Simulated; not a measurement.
# C₂H₂FSi (charge +1): single-point calculation

- system: C₂H₂FSi, charge +1
- method: wB97M-V/def2-TZVP, RKS

The geometry was optimised with wB97X-V/def2-SVP.

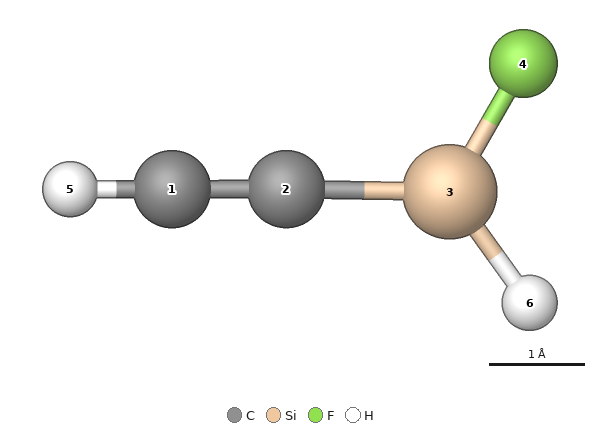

**Figure 1.** The input geometry (ball-and-stick view, seen on its broad side; atoms are numbered from 1 in the order of the input).

**Input**
```yaml
crystal:
  periodic: [false, false, false]
  atoms:
    - {symbol: C, position_ang: [0.131683, -0.706540, -1.638306]}
    - {symbol: C, position_ang: [0.047904, -0.219263, -0.523717]}
    - {symbol: Si, position_ang: [-0.068791, 0.505042, 1.060223]}
    - {symbol: F, position_ang: [-0.304100, -0.431060, 2.301886]}
    - {symbol: H, position_ang: [0.206175, -1.141361, -2.630985]}
    - {symbol: H, position_ang: [0.029129, 1.929083, 1.384698]}
basis:
  gaussian: {orbitals: def2-TZVP}
total_charge: 1
hamiltonian: {xc: {name: wB97M-V}}
```

Machine: 1 thread of AMD EPYC (Zen 5), 128 GiB of memory available, shared host.

Launch command:
```bash
dft run molecule.yaml --threads 1 --pin off --max-ram 3480MiB --events-out events.jsonl --progress --plain --runs-dir runs
```

**Output**
```
Functional definition: wB97M-V
  name "wB97M-V"
  parameter omega = 0.3/bohr
  parameter cx = 0.15
  parameter cx01 = 1.007
  parameter cx10 = 0.259
  parameter css00 = 0.443
  parameter css04 = -1.437
  parameter css10 = -4.535
  parameter css20 = -3.390
  parameter css43 = 4.278
  parameter cos00 = 1.000
  parameter cos10 = 1.358
  parameter cos20 = 2.924
  parameter cos21 = -8.812
  parameter cos60 = -1.390
  parameter cos61 = 9.142
  parameter b = 6.0
  parameter c = 0.01
  gx(w, u) = 1 - cx + cx01*u + cx10*w
  gss(w, u) = css00 + css04*u^4 + css10*w + css20*w^2 + css43*w^4*u^3
  gos(w, u) = cos00 + cos10*w + (cos20 + cos21*u)*w^2 + (cos60 + cos61*u)*w^6
  exchange = spin_sum(e_x_unif_sr(omega)*gx(b97_w, b97_u_x)) + cx*exact_x_sr(omega) + exact_x_lr(omega)
  correlation = spin_sum(e_c_pw_mod_same_spin*gss(b97_w, b97_u_same))
      + integral(e_c_pw_mod_opposite_spin*gos(b97_w_opposite, b97_u_opposite)) + vv10(b, c)
856 factors; their error is unknown
199 factors; integrals over basis functions are off by at most 1.2e-5 eV
mean field evaluation 1: about -12682.7138 eV, gradient 7.5e1 eV
mean field evaluation 2: about -12681.1427 eV, gradient 8.7e1 eV
mean field evaluation 4: about -12692.1657 eV, gradient 3.0e0 eV
mean field evaluation 8: about -12692.2119 eV, gradient 3.5e-1 eV
mean field evaluation 16: about -12692.2121 eV, gradient 6.2e-5 eV
mean field -12692.21205191 eV, -466.4301898173 hartree, gradient 6.2e-5 eV, S^2 0.000000; 0 other end points of the search recorded, 0 dependent functions left out
reference -12692.21209317 eV, -466.4301913336 hartree; 18, 18 occupied and 124, 124 virtual orbitals, 856 factors
Total energy: -12692.21209317 eV, -466.4301913336 hartree
```

**Summary**

```csv
quantity,value
outcome,converged
total energy,−466.430191 hartree
basis functions,142
SCF solution under orbital rotations,stable
wall time,4.2 s
peak memory,0.31 GiB
```
